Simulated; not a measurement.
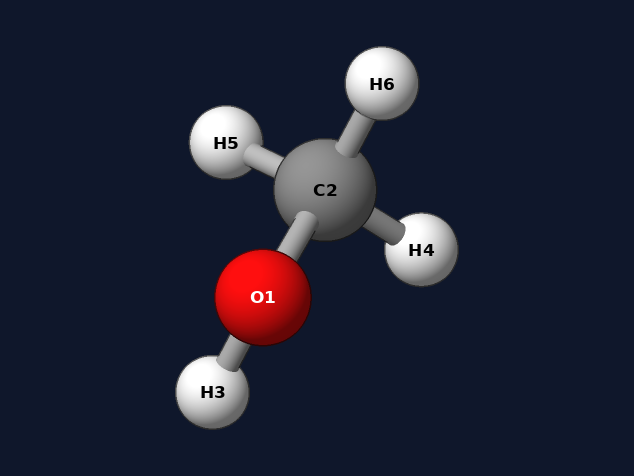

The questions are on Mulliken charges. Computed geometry: PBE0-D4/def2-TZVP optimisation. Properties computed with RKS PBE0-D4/def2-TZVP.

List the Mulliken charges.

| atom | value (e) |
| --- | --- |
| O1 | −0.46 |
| C2 | −0.19 |
| H3 | 0.31 |
| H4 | 0.11 |
| H5 | 0.11 |
| H6 | 0.13 |

Mulliken values depend strongly on the basis set and can even reverse the polarity of a bond.

The PBE0-D4/def2-TZVP vibrational analysis behind this (6 atoms in its input) took 10 s of wall time on 4 threads of Arm Neoverse V1. The host was shared, and the program was a development build.
